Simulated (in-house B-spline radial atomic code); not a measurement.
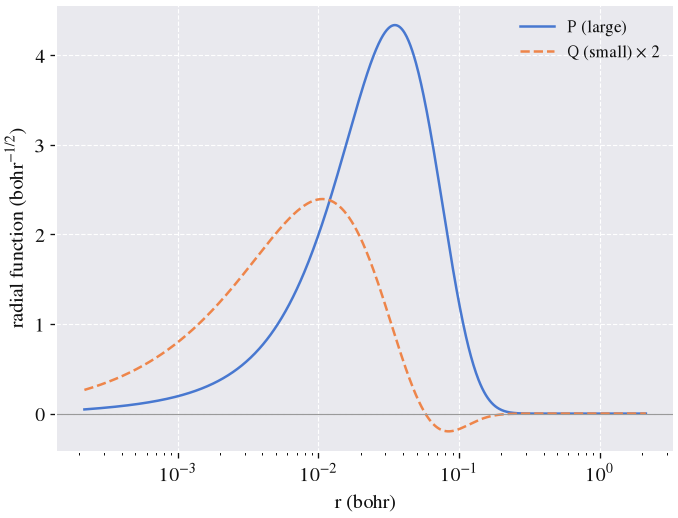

U⁸¹⁺ (Z = 92, 11 electrons); electrons: [Ne] 6d1 (open shells shared over both j by 2j + 1). Theory: Dirac-Hartree-Fock, average of configuration, Fermi nucleus, basis-set limit (computed with an in-house B-spline radial code).

The plot shows the large and small radial components of the 2p1/2 spinor.

### Describe it and give its main numbers.

The spinor has κ = 1: the large component has l = 1 and 0 radial nodes, the small one has l = 0. The small component carries 3.1 % of the norm; ⟨r⟩ = 0.0451 bohr and the eigenvalue is −29.21 keV.

The calculation behind this took 0.61 s of wall time on one thread (processor not recorded).
